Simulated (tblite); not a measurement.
## Geometry relaxation, with input and output: C₆H₉OPSi (part 2 of 4)

Continued. System: C₆H₉OPSi. Method: GFN2-xTB geometry optimisation, gas phase (tblite 0.8.0). It belongs to a series of runs on one base structure; here: H on C replaced by ethynyl.

Geometry of the input (Å):
```
C  2.2238  -0.4345  2.3747
C  1.8310  -0.3579  1.2098
C  1.4050  -0.2613  -0.1557
C  2.2091  -0.5492  -1.1792
Si -0.3338  0.3045  -0.4079
P  -0.8377  2.2949  0.3451
C  -1.5166  -1.0502  0.0643
C  -2.3229  -0.3061  -0.9471
O  -1.1622  -0.2759  -1.7516
H  2.5333  -0.4772  3.3885
H  1.8264  -0.4630  -2.1986
H  3.2307  -0.8930  -0.9783
H  -0.2817  2.3609  1.7197
H  -0.0728  3.2799  -0.4261
H  -1.7887  -0.9179  1.1296
H  -1.1836  -2.0682  -0.2139
H  -3.1652  -0.8784  -1.4054
H  -2.6027  0.6991  -0.5795
```

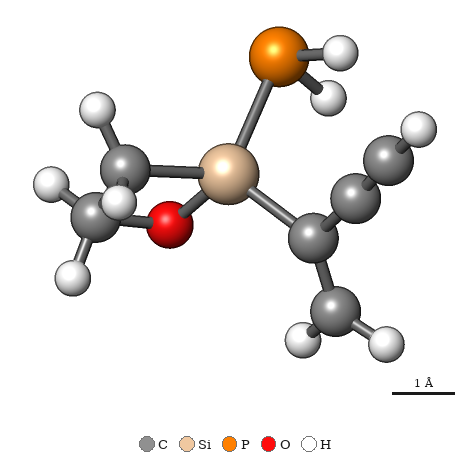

Fig. 1: The geometry at step 53 of the log (ball-and-stick view, seen at a tilt).

## Trajectory as extended XYZ, continued
```
18
Properties=species:S:1:pos:R:3:forces:R:3 step=32 energy=-697.88585
C     2.2443   -0.3765    2.2747    0.1110   0.0090  -0.0350
C     1.9142   -0.3148    1.1221    0.1890  -0.0990   0.0150
C     1.4213   -0.2527   -0.1958   -0.0780   0.0660  -0.0280
C     2.1943   -0.5071   -1.2502    0.0320  -0.0170  -0.0100
Si   -0.3713    0.3448   -0.1737   -0.3300   0.2250   0.0420
P    -0.7050    2.4127    0.6928    0.3820   0.0450   0.0660
C    -1.7665   -0.8855    0.2734    0.0280  -0.1520  -0.0130
C    -2.2997   -0.5189   -1.1064   -0.0860  -0.0390  -0.0330
O    -1.2259    0.2829   -1.5978   -0.0840  -0.0150  -0.2270
H     2.6287   -0.4352    3.2455   -0.0200   0.0070   0.1550
H     1.8477   -0.4612   -2.2673   -0.1860   0.0600   0.0540
H     3.2266   -0.7836   -1.1204    0.1270  -0.0510   0.0270
H     0.2668    2.3681    1.6953   -0.1880  -0.1440  -0.1370
H     0.1967    3.0187   -0.1797   -0.1510  -0.0520   0.0070
H    -2.4333   -0.6734    1.1012   -0.0040   0.0540  -0.0380
H    -1.4704   -1.9260    0.3110    0.0640  -0.0960   0.1230
H    -2.4646   -1.3665   -1.7846    0.0870   0.1820   0.1370
H    -3.2127    0.0806   -1.0517    0.1070   0.0180  -0.1040
18
Properties=species:S:1:pos:R:3:forces:R:3 step=35 energy=-697.93118
C     2.2595   -0.3672    2.2956    0.1770   0.0000  -0.0790
C     1.9138   -0.3183    1.1448    0.0460  -0.0430  -0.0340
C     1.3801   -0.2451   -0.1632    0.0240   0.0650   0.0770
C     2.1290   -0.4832   -1.2426   -0.0380   0.0470   0.0650
Si   -0.4178    0.3823   -0.1663    0.0570  -0.0320  -0.0450
P    -0.6132    2.4354    0.7570   -0.1470  -0.0110   0.0410
C    -1.8058   -0.8608    0.2733   -0.0210  -0.0070  -0.0220
C    -2.2746   -0.5667   -1.1509   -0.0170  -0.0480   0.0290
O    -1.2118    0.2639   -1.6272   -0.0930   0.0130   0.1220
H     2.6967   -0.4218    3.2501   -0.1280   0.0100  -0.0220
H     1.7176   -0.4087   -2.2367    0.0020  -0.0030   0.0870
H     3.1750   -0.7492   -1.1590   -0.1190  -0.0250  -0.0180
H     0.3971    2.2515    1.6836    0.0210  -0.0430  -0.0450
H     0.2221    3.0738   -0.1426    0.0510  -0.0730  -0.0400
H    -2.5117   -0.6121    1.0602    0.0050   0.0610  -0.1150
H    -1.5070   -1.8978    0.3898    0.0630   0.0380   0.0590
H    -2.3412   -1.4562   -1.7798   -0.0020   0.0700  -0.0440
H    -3.2165   -0.0135   -1.1978    0.1170  -0.0180  -0.0170
18
Properties=species:S:1:pos:R:3:forces:R:3 step=39 energy=-697.94809
C     2.2966   -0.3630    2.2880    0.0860  -0.0070   0.0090
C     1.9262   -0.3253    1.1464   -0.0520   0.0580   0.0080
C     1.3693   -0.2307   -0.1451   -0.0250  -0.0010  -0.0220
C     2.1024   -0.4670   -1.2329   -0.0300  -0.0010  -0.0540
Si   -0.4313    0.3954   -0.1594   -0.0140  -0.0530   0.0600
P    -0.5949    2.4406    0.7870   -0.0370  -0.0030  -0.0610
C    -1.8220   -0.8522    0.2738   -0.0020   0.0270  -0.0220
C    -2.2677   -0.5928   -1.1619    0.1010   0.0700  -0.0600
O    -1.2247    0.2732   -1.6168    0.0570   0.0480  -0.0330
H     2.7000   -0.4160    3.2530    0.0070  -0.0150   0.0850
H     1.6745   -0.3913   -2.2153   -0.0530   0.0300  -0.0740
H     3.1439   -0.7439   -1.1774   -0.0100  -0.0350   0.0430
H     0.4458    2.2031    1.6638    0.0210  -0.0020   0.0310
H     0.2373    3.0694   -0.1294   -0.0300  -0.0900   0.0060
H    -2.5507   -0.5762    1.0270   -0.0060   0.0280  -0.0120
H    -1.5128   -1.8790    0.4354    0.0040   0.0030   0.0310
H    -2.2874   -1.4812   -1.7940   -0.0020   0.0070  -0.0030
H    -3.2133   -0.0569   -1.2539   -0.0130  -0.0640   0.0690
18
Properties=species:S:1:pos:R:3:forces:R:3 step=42 energy=-697.95533
C     2.3281   -0.3619    2.2798   -0.0280  -0.0020  -0.0280
C     1.9288   -0.3189    1.1468   -0.0150   0.0350   0.0710
C     1.3642   -0.2250   -0.1441    0.0150  -0.0130   0.0090
C     2.0895   -0.4615   -1.2382   -0.0290  -0.0190   0.0040
Si   -0.4383    0.3955   -0.1443    0.0180   0.0400  -0.0320
P    -0.5881    2.4407    0.7980    0.0200  -0.0470   0.0500
C    -1.8314   -0.8470    0.2723    0.0100  -0.0190  -0.0030
C    -2.2554   -0.5969   -1.1735   -0.0080  -0.0130   0.0450
O    -1.2258    0.2920   -1.6092    0.0300  -0.0040  -0.0020
H     2.6958   -0.4157    3.2616    0.0290  -0.0080  -0.0370
H     1.6581   -0.3829   -2.2211   -0.0150   0.0150   0.0050
H     3.1295   -0.7471   -1.1759   -0.0380  -0.0060  -0.0190
H     0.4622    2.1912    1.6682   -0.0590   0.0340  -0.0290
H     0.2422    3.0451   -0.1315    0.0060  -0.0370  -0.0230
H    -2.5718   -0.5538    1.0089    0.0140  -0.0070  -0.0300
H    -1.5189   -1.8685    0.4627   -0.0510   0.0070  -0.0140
H    -2.2589   -1.4863   -1.8066    0.0700   0.0310   0.0210
H    -3.2186   -0.0926   -1.2655    0.0290   0.0110   0.0110
18
Properties=species:S:1:pos:R:3:forces:R:3 step=46 energy=-697.95863
C     2.3388   -0.3609    2.2813   -0.0110   0.0030   0.0400
C     1.9174   -0.3089    1.1576    0.0210  -0.0200  -0.0730
C     1.3526   -0.2226   -0.1337   -0.0200   0.0240   0.0060
C     2.0639   -0.4569   -1.2370    0.0090  -0.0040   0.0170
Si   -0.4441    0.4027   -0.1424   -0.0140  -0.0170   0.0310
P    -0.5727    2.4363    0.8189   -0.0280   0.0390  -0.0370
C    -1.8378   -0.8403    0.2707    0.0000   0.0150   0.0180
C    -2.2413   -0.6087   -1.1816    0.0210   0.0150  -0.0290
O    -1.2162    0.2904   -1.6122   -0.0160   0.0120   0.0070
H     2.7163   -0.4147    3.2589    0.0250  -0.0030  -0.0180
H     1.6219   -0.3670   -2.2149   -0.0120  -0.0100   0.0340
H     3.1032   -0.7427   -1.1878    0.0100  -0.0210  -0.0260
H     0.4899    2.1765    1.6627    0.0020   0.0040   0.0450
H     0.2495    3.0374   -0.1214   -0.0260  -0.0290  -0.0110
H    -2.5893   -0.5328    0.9888   -0.0070   0.0060   0.0020
H    -1.5372   -1.8596    0.4831   -0.0130  -0.0220  -0.0140
H    -2.2143   -1.5020   -1.8065    0.0340  -0.0010   0.0070
H    -3.2096   -0.1198   -1.2962    0.0230   0.0090   0.0020
18
Properties=species:S:1:pos:R:3:forces:R:3 step=49 energy=-697.96079
C     2.3396   -0.3599    2.2801   -0.0070   0.0040  -0.0020
C     1.9215   -0.3055    1.1550    0.0200  -0.0260   0.0230
C     1.3495   -0.2179   -0.1316    0.0310  -0.0090  -0.0030
C     2.0578   -0.4590   -1.2350    0.0050   0.0130  -0.0230
Si   -0.4466    0.4045   -0.1356   -0.0050  -0.0040   0.0520
P    -0.5752    2.4373    0.8230    0.0020   0.0350  -0.0250
C    -1.8410   -0.8380    0.2729    0.0000  -0.0180  -0.0210
C    -2.2323   -0.6074   -1.1843   -0.0040  -0.0110   0.0180
O    -1.2139    0.3014   -1.6079   -0.0220   0.0050   0.0390
H     2.7265   -0.4167    3.2535    0.0240  -0.0020  -0.0030
H     1.6130   -0.3648   -2.2098   -0.0400  -0.0160  -0.0220
H     3.0962   -0.7493   -1.1968    0.0090  -0.0160   0.0160
H     0.4877    2.1791    1.6698   -0.0210   0.0140   0.0150
H     0.2481    3.0181   -0.1290   -0.0200   0.0010   0.0080
H    -2.5992   -0.5238    0.9828    0.0280  -0.0150  -0.0180
H    -1.5494   -1.8611    0.4863   -0.0120   0.0320   0.0040
H    -2.1852   -1.5014   -1.8071   -0.0110   0.0140   0.0010
H    -3.2057   -0.1292   -1.2981    0.0250  -0.0010  -0.0570
18
Properties=species:S:1:pos:R:3:forces:R:3 step=53 energy=-697.96310
C     2.3451   -0.3576    2.2791    0.0280  -0.0070   0.0200
C     1.9278   -0.3077    1.1538    0.0080  -0.0050  -0.0100
C     1.3467   -0.2145   -0.1282   -0.0040  -0.0170   0.0060
C     2.0450   -0.4563   -1.2383   -0.0170  -0.0170   0.0000
Si   -0.4518    0.4080   -0.1157    0.0220  -0.0100  -0.0080
P    -0.5713    2.4452    0.8345   -0.0140  -0.0230   0.0170
C    -1.8486   -0.8367    0.2721   -0.0160   0.0110   0.0070
C    -2.2202   -0.6143   -1.1898    0.0010   0.0330  -0.0220
O    -1.2135    0.3153   -1.5929    0.0300   0.0120   0.0070
H     2.7471   -0.4178    3.2459    0.0120   0.0000   0.0110
H     1.5863   -0.3638   -2.2079    0.0090  -0.0120   0.0010
H     3.0821   -0.7553   -1.2041   -0.0270   0.0080  -0.0190
H     0.4915    2.1868    1.6849   -0.0400   0.0280  -0.0280
H     0.2491    2.9987   -0.1330    0.0230   0.0450   0.0010
H    -2.6117   -0.5084    0.9679   -0.0280  -0.0100   0.0150
H    -1.5691   -1.8571    0.5018    0.0200  -0.0340   0.0070
H    -2.1459   -1.5069   -1.8124    0.0040   0.0110   0.0130
H    -3.1972   -0.1514   -1.3294   -0.0110  -0.0140  -0.0190
18
Properties=species:S:1:pos:R:3:forces:R:3 step=56 energy=-697.96443
C     2.3480   -0.3571    2.2836    0.0460  -0.0110  -0.0200
C     1.9328   -0.3097    1.1569    0.0230  -0.0050  -0.0080
C     1.3464   -0.2158   -0.1232   -0.0220  -0.0170   0.0200
C     2.0349   -0.4573   -1.2397   -0.0200  -0.0240   0.0210
Si   -0.4515    0.4079   -0.1058   -0.0120  -0.0050   0.0080
P    -0.5741    2.4470    0.8374   -0.0010   0.0110  -0.0470
C    -1.8552   -0.8348    0.2728    0.0130   0.0090   0.0150
C    -2.2121   -0.6127   -1.1933    0.0060  -0.0040   0.0010
O    -1.2086    0.3246   -1.5848    0.0100  -0.0100  -0.0200
H     2.7656   -0.4189    3.2441   -0.0120   0.0040   0.0050
H     1.5682   -0.3641   -2.2056    0.0070  -0.0080   0.0110
H     3.0710   -0.7589   -1.2150   -0.0060   0.0070  -0.0170
H     0.4889    2.1892    1.6820    0.0030   0.0200   0.0350
H     0.2509    2.9990   -0.1305   -0.0210   0.0260   0.0230
H    -2.6233   -0.5044    0.9630   -0.0120  -0.0120  -0.0050
H    -1.5772   -1.8562    0.5070   -0.0030   0.0110  -0.0080
H    -2.1214   -1.5077   -1.8090    0.0190  -0.0060  -0.0240
H    -3.1920   -0.1637   -1.3517   -0.0170   0.0140   0.0090
18
Properties=species:S:1:pos:R:3:forces:R:3 step=60 energy=-697.96689
C     2.3751   -0.3617    2.2805    0.0170  -0.0100  -0.0160
C     1.9512   -0.3177    1.1569   -0.0280  -0.0030   0.0370
C     1.3416   -0.2259   -0.1117    0.0250  -0.0120  -0.0180
C     2.0135   -0.4697   -1.2375    0.0270   0.0040  -0.0230
Si   -0.4520    0.4062   -0.0870    0.0040   0.0340  -0.0130
P    -0.5839    2.4542    0.8305   -0.0310   0.0180   0.0410
C    -1.8609   -0.8335    0.2733   -0.0100  -0.0090  -0.0200
C    -2.1981   -0.6083   -1.1985    0.0040  -0.0480   0.0120
O    -1.1961    0.3358   -1.5736    0.0020   0.0000   0.0070
H     2.7877   -0.4204    3.2430    0.0210   0.0020   0.0040
H     1.5433   -0.3724   -2.2004   -0.0550  -0.0100   0.0040
H     3.0505   -0.7658   -1.2310    0.0320  -0.0210   0.0180
H     0.4661    2.2163    1.6994   -0.0110   0.0170  -0.0050
H     0.2464    3.0052   -0.1304    0.0150   0.0180   0.0000
H    -2.6379   -0.5048    0.9532   -0.0270   0.0140   0.0050
H    -1.5896   -1.8565    0.5112    0.0020   0.0260  -0.0250
H    -2.0843   -1.5011   -1.8117    0.0060  -0.0480  -0.0440
H    -3.1814   -0.1735   -1.3779    0.0060   0.0290   0.0380
18
Properties=species:S:1:pos:R:3:forces:R:3 step=63 energy=-697.96868
C     2.3968   -0.3661    2.2776    0.0030  -0.0060   0.0170
C     1.9542   -0.3224    1.1615   -0.0170  -0.0070  -0.0160
C     1.3380   -0.2329   -0.1045   -0.0020   0.0280  -0.0050
C     1.9986   -0.4757   -1.2377    0.0150   0.0080   0.0080
Si   -0.4539    0.4106   -0.0770    0.0070  -0.0090   0.0000
P    -0.5903    2.4624    0.8354    0.0040   0.0100   0.0170
C    -1.8663   -0.8322    0.2699    0.0030   0.0350   0.0200
C    -2.1867   -0.6147   -1.2047    0.0220   0.0200  -0.0380
O    -1.1871    0.3374   -1.5687    0.0160   0.0100  -0.0100
H     2.8088   -0.4203    3.2410    0.0260  -0.0010  -0.0110
H     1.5113   -0.3760   -2.1931    0.0010  -0.0210   0.0270
H     3.0366   -0.7711   -1.2398   -0.0050  -0.0210  -0.0100
H     0.4584    2.2351    1.7100   -0.0240   0.0010  -0.0110
H     0.2455    3.0107   -0.1244   -0.0080   0.0090   0.0110
H    -2.6497   -0.5001    0.9410   -0.0380   0.0200  -0.0040
H    -1.6008   -1.8526    0.5158    0.0360  -0.0360  -0.0070
H    -2.0546   -1.5065   -1.8178   -0.0340  -0.0150  -0.0090
H    -3.1676   -0.1790   -1.3959   -0.0030  -0.0250   0.0210
18
Properties=species:S:1:pos:R:3:forces:R:3 step=67 energy=-697.97007
C     2.4107   -0.3720    2.2780   -0.0120   0.0030  -0.0130
C     1.9592   -0.3295    1.1651    0.0130   0.0180   0.0220
C     1.3405   -0.2360   -0.0990    0.0020   0.0110   0.0090
C     1.9953   -0.4834   -1.2347   -0.0150  -0.0060   0.0070
Si   -0.4503    0.4120   -0.0714   -0.0080   0.0240  -0.0040
P    -0.6053    2.4698    0.8280   -0.0210  -0.0090   0.0040
C    -1.8657   -0.8300    0.2695    0.0140  -0.0300  -0.0160
C    -2.1782   -0.6097   -1.2080   -0.0100  -0.0220   0.0230
O    -1.1757    0.3389   -1.5676    0.0150  -0.0050  -0.0080
H     2.8277   -0.4222    3.2394    0.0240  -0.0110  -0.0120
H     1.4964   -0.3884   -2.1839    0.0110  -0.0040  -0.0090
H     3.0318   -0.7836   -1.2480   -0.0100  -0.0180   0.0120
H     0.4329    2.2521    1.7142    0.0080  -0.0020   0.0190
H     0.2377    3.0252   -0.1207   -0.0040  -0.0040  -0.0010
H    -2.6580   -0.5052    0.9358    0.0210   0.0000  -0.0220
H    -1.5958   -1.8539    0.5056    0.0080   0.0370   0.0160
H    -2.0529   -1.5038   -1.8203   -0.0140   0.0090  -0.0090
H    -3.1591   -0.1739   -1.3936   -0.0220   0.0090  -0.0190
18
Properties=species:S:1:pos:R:3:forces:R:3 step=70 energy=-697.97101
C     2.4220   -0.3755    2.2771    0.0050   0.0080   0.0220
C     1.9601   -0.3302    1.1691    0.0180   0.0330  -0.0110
C     1.3380   -0.2330   -0.0922   -0.0010  -0.0060  -0.0030
C     1.9855   -0.4875   -1.2304   -0.0080  -0.0200  -0.0050
Si   -0.4506    0.4177   -0.0676   -0.0070  -0.0030  -0.0150
P    -0.6133    2.4747    0.8308   -0.0140   0.0000   0.0150
C    -1.8624   -0.8300    0.2652   -0.0150   0.0140  -0.0060
C    -2.1706   -0.6110   -1.2123   -0.0130  -0.0080  -0.0180
O    -1.1636    0.3352   -1.5698   -0.0250  -0.0050  -0.0030
H     2.8485   -0.4250    3.2340    0.0230  -0.0170   0.0050
H     1.4797   -0.3950   -2.1760    0.0140   0.0070  -0.0170
H     3.0197   -0.7948   -1.2510   -0.0090  -0.0160   0.0210
H     0.4219    2.2634    1.7242   -0.0080  -0.0060  -0.0050
H     0.2316    3.0302   -0.1166   -0.0020  -0.0020   0.0050
H    -2.6605   -0.5024    0.9215    0.0010  -0.0020   0.0260
H    -1.5932   -1.8513    0.5087    0.0160   0.0110   0.0060
H    -2.0502   -1.5048   -1.8250    0.0160  -0.0060  -0.0160
H    -3.1515   -0.1744   -1.4013    0.0090   0.0200  -0.0040
18
Properties=species:S:1:pos:R:3:forces:R:3 step=74 energy=-697.97255
C     2.4360   -0.3782    2.2803    0.0210   0.0100  -0.0180
C     1.9722   -0.3214    1.1731   -0.0200  -0.0010  -0.0150
C     1.3396   -0.2301   -0.0850   -0.0070   0.0180   0.0000
C     1.9774   -0.5036   -1.2247    0.0090   0.0040   0.0080
Si   -0.4502    0.4240   -0.0686    0.0100  -0.0020  -0.0010
P    -0.6383    2.4808    0.8281    0.0180  -0.0040  -0.0160
C    -1.8589   -0.8282    0.2593    0.0030   0.0220   0.0120
C    -2.1672   -0.6085   -1.2180    0.0090   0.0290   0.0000
O    -1.1544    0.3322   -1.5751   -0.0060   0.0030   0.0020
H     2.8823   -0.4366    3.2284   -0.0060  -0.0030  -0.0120
H     1.4736   -0.4089   -2.1716   -0.0030  -0.0100   0.0100
H     3.0080   -0.8224   -1.2463    0.0040  -0.0150   0.0220
H     0.3889    2.2808    1.7332   -0.0100  -0.0150   0.0020
H     0.2164    3.0382   -0.1103   -0.0190   0.0030   0.0120
H    -2.6595   -0.5084    0.9161   -0.0030  -0.0020   0.0280
H    -1.5764   -1.8448    0.5055   -0.0040  -0.0180  -0.0140
H    -2.0550   -1.4999   -1.8356    0.0060  -0.0090  -0.0020
H    -3.1434   -0.1587   -1.4003   -0.0020  -0.0090  -0.0180
```

Cost: the GFN2-xTB geometry optimisation behind this (18 atoms in its input) needed 2.5 s on one thread of Intel Xeon Platinum 8259CL, with a peak memory of 0.18 GiB. The host was shared with other jobs, which can slow a run.
